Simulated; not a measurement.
| atom | x (Å) | y (Å) | z (Å) |
| --- | --- | --- | --- |
| C | -0.7104 | 1.3788 | -0.2675 |
| Si | 0.6223 | 0.1171 | 0.1468 |
| N | -0.0261 | -0.8401 | 1.4280 |
| N | 1.0249 | -1.0094 | -1.0826 |
| H | -0.4012 | 2.0006 | -1.1098 |
| H | -0.9087 | 2.0387 | 0.5810 |
| H | -1.6400 | 0.8666 | -0.5377 |
| H | 0.5281 | -1.5914 | 1.8084 |
| H | -0.5763 | -0.3996 | 2.1485 |
| H | 0.4413 | -1.8010 | -1.3046 |
| H | 1.7114 | -0.8171 | -1.7898 |

Geometry: PBE0-D4/def2-TZVP.

All numbers below come from UKS PBE0-D4/def2-TZVPP.

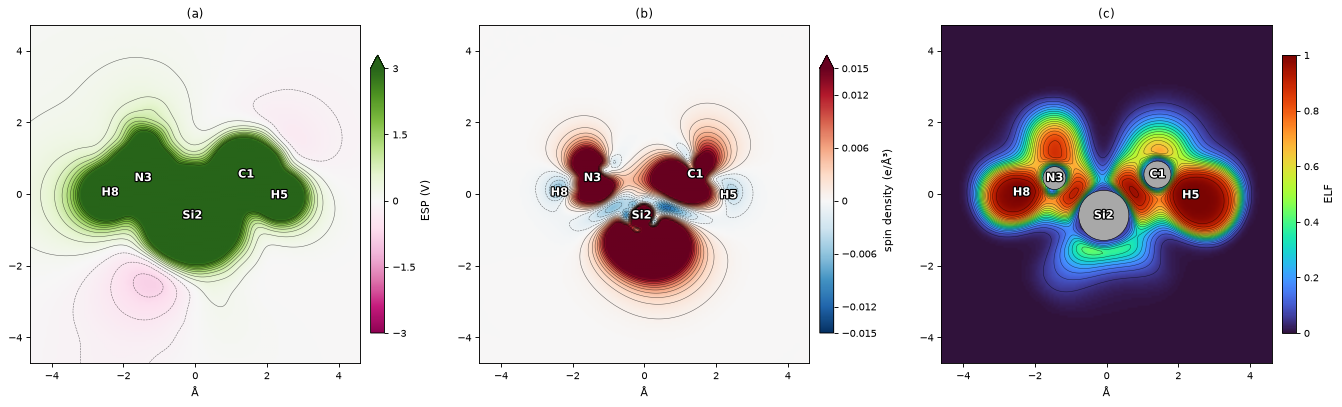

CH7N2Si (SMILES C[Si](N)N) (doublet). (a) molecular electrostatic potential; (b) spin density (α minus β); (c) ELF on the plane of atoms C1, Si2 and N3. Grey discs cover the atomic cores in the ELF map.

Interpret the plot.

Answer.
- Atoms in the plane: C, Si, N and H.
- Si–N (1.73 Å): the ELF peaks at about 0.90 between the atoms (a polar covalent bond).
- C–Si (1.88 Å): the ELF peaks at about 0.95 between the atoms: a covalent bond.
- N–H (1.01 Å): the ELF climbs to about 1 towards the hydrogen, as it does in any bond to H; an ordinary covalent bond to hydrogen.
- C–H (1.09 Å): the ELF climbs to about 1 towards the hydrogen: an ordinary covalent bond to hydrogen.
- The unpaired spin (1 electron) lies mostly on Si2 (about 0.7), N3 (about 0.1) and C1 (about 0.1), in electrons by Hirshfeld's partition.
- Outside the dense part of the molecule the potential is most negative (−0.8 V) near N4, which lies off the plane.

Cost: a run of the PBE0-D4/def2-TZVPP single point behind this (11 atoms in its input) took 4.1 s of wall time on 4 threads of Arm Neoverse V2. Command: `dft run in.yaml --threads 4 --pin off --events-out ev --progress --plain --max-ram 10444MiB`. The host was shared, so the time is rough. The program was a development build.
